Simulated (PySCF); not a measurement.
**AlF4 (charge −1): single-point calculation**

- system: AlF4, charge −1, SMILES [F][Al-]([F])([F])[F]
- method: MP2/ANO-RCC-VDZP, RHF, sfX2C (PySCF 2.14.0)

The geometry comes from this level: PBE0-D4/def2-TZVPD.

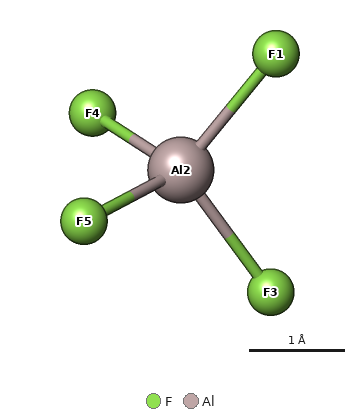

*The structure as given in the input (ball-and-stick view, seen at a tilt; atoms are numbered from 1 in the order of the input). Sticks mark near contacts.*

Bond lengths as drawn: Al–F 1.69 Å.

Key numbers:

```json
{"quantity": "outcome", "value": "converged"}
{"quantity": "total energy", "value": "−641.850320 hartree"}
{"quantity": "SCF energy", "value": "−640.996455 hartree"}
{"quantity": "correlation energy", "value": "−0.853865 hartree"}
{"quantity": "basis functions", "value": "74"}
{"quantity": "HOMO of the SCF reference", "value": "−11.27 eV"}
{"quantity": "LUMO of the SCF reference", "value": "9.36 eV"}
{"quantity": "hardware", "value": "1 thread of Arm Neoverse V1, 24 GiB of memory available, shared host"}
{"quantity": "wall time", "value": "11 s"}
{"quantity": "peak memory", "value": "0.19 GiB"}
```

Also noted for this run: dipole of an ion depends on the origin.

Input (job.py):
```python
# [F][Al-]([F])([F])[F]
from pyscf import gto, scf, mp

system = gto.M(
    atom='''
F     -0.191807    -0.555579     3.136945
Al     0.000000     0.000000     0.000000
F     -2.537902     1.692817    -0.937682
F      0.065196    -2.777708    -1.570362
F      2.664325     1.640471    -0.628901
''',
    charge=-1,
    basis='ano-rcc-vdzp',
    verbose=3,
    unit='bohr',
    max_memory=1860,
)

mf = scf.RHF(system)
mf = mf.x2c()
mf.conv_tol = 1e-10
mf.kernel()
if not mf.converged:
    mf = mf.newton().run(mf.mo_coeff, mf.mo_occ)

pt = mp.MP2(mf, frozen=9).run()
energy = pt.e_tot
print('E(%s) = %.9f' % ('MP2', energy))
```

Run as:
```bash
OMP_NUM_THREADS=1 python job.py
```

What the program printed:
```
converged SCF energy = -640.996454971678
E(RMP2) = -641.850320141686  E_corr = -0.853865170008838
E(SCS-RMP2) = -641.806731304834  E_corr = -0.810276333156024
E(MP2) = -641.850320142
```

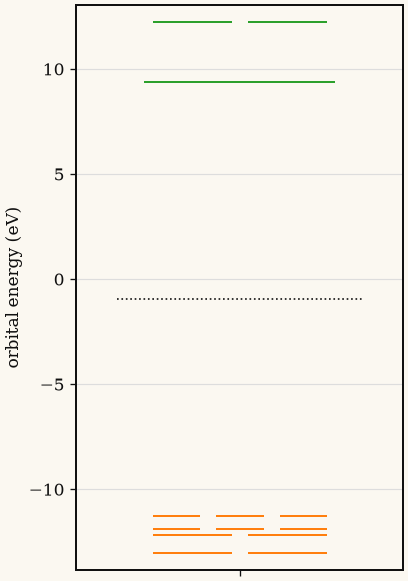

*Orbital energies near the frontier (SCF reference); the dotted line parts filled from empty levels, and levels within 0.02 eV of each other stand side by side.*

Highest filled −11.27 eV, lowest empty 9.36 eV, 20.63 eV apart.
